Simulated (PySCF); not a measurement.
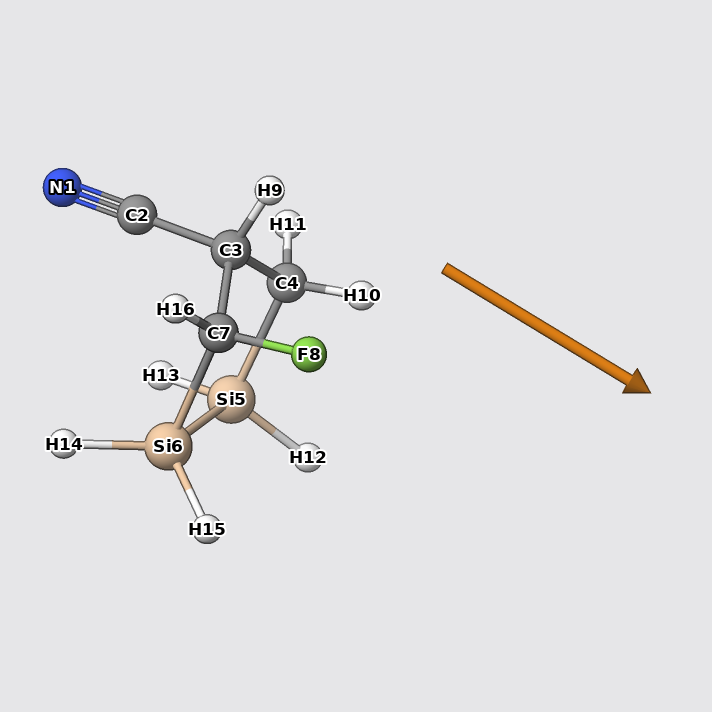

The arrow beside the molecule shows the direction of the dipole moment, from the negative to the positive end (its length means nothing). The geometry was computed by an optimisation with GFN2-xTB. No frequency run is at hand to confirm it as a minimum. Level of theory: PBE0/pcSseg-1, gas phase (PySCF 2.14.0).

Question: Estimate the dipole moment.

Answer: 2.30 D; it points from the side of N1 to the side of H12 (the outermost atoms at the two ends).

The geometry is semi-empirical. Around Si such bond lengths and angles can be off by a tenth of an ångström or more and by several degrees, and values that hang on the shape move with them.

Timing: the PBE0/pcSseg-1 NMR shielding run behind this (16 atoms in its input) took 45 s on one thread of Intel Xeon Platinum 8488C, with a peak memory of 0.85 GiB. The host was shared with other jobs, which can slow a run.
